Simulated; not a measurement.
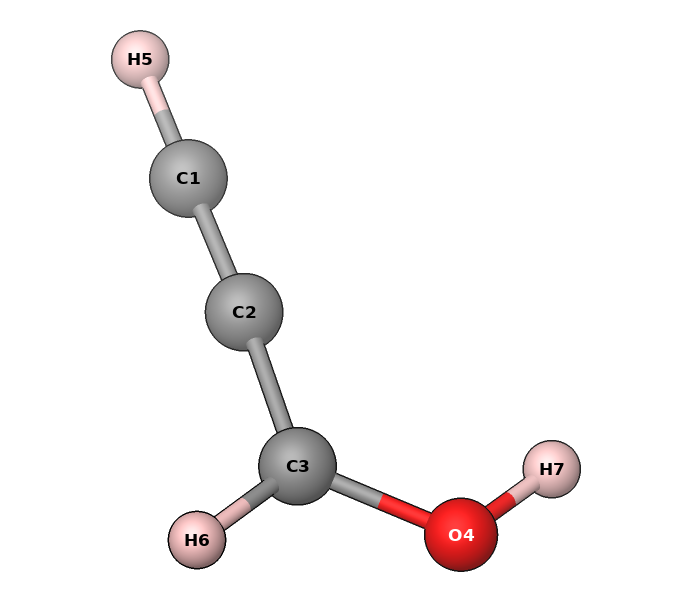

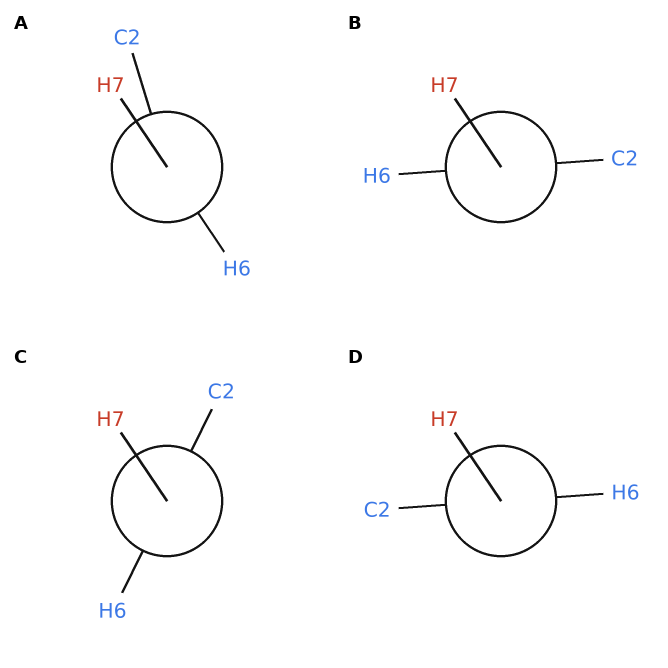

Depth is shown by fading: the farther an atom, the more it takes the colour of the background. Bonds that would overlap in a projection are set slightly apart. Charge +1, singlet. Computed geometry: PBE0-D4/def2-TZVP optimisation. No frequency run is at hand to confirm it as a minimum.

Which Newman projection shows the view along O4–C3, with O4 in front?

Answer. A. The torsion angle H7–O4–C3–C2 is 0°, synperiplanar (eclipsed).

Run time: the PBE0-D4/def2-TZVP run behind this (7 atoms in its input) took 24 s of wall time on 2 threads of Arm Neoverse V1. The host was shared, so the time is rough. The program was a development build.
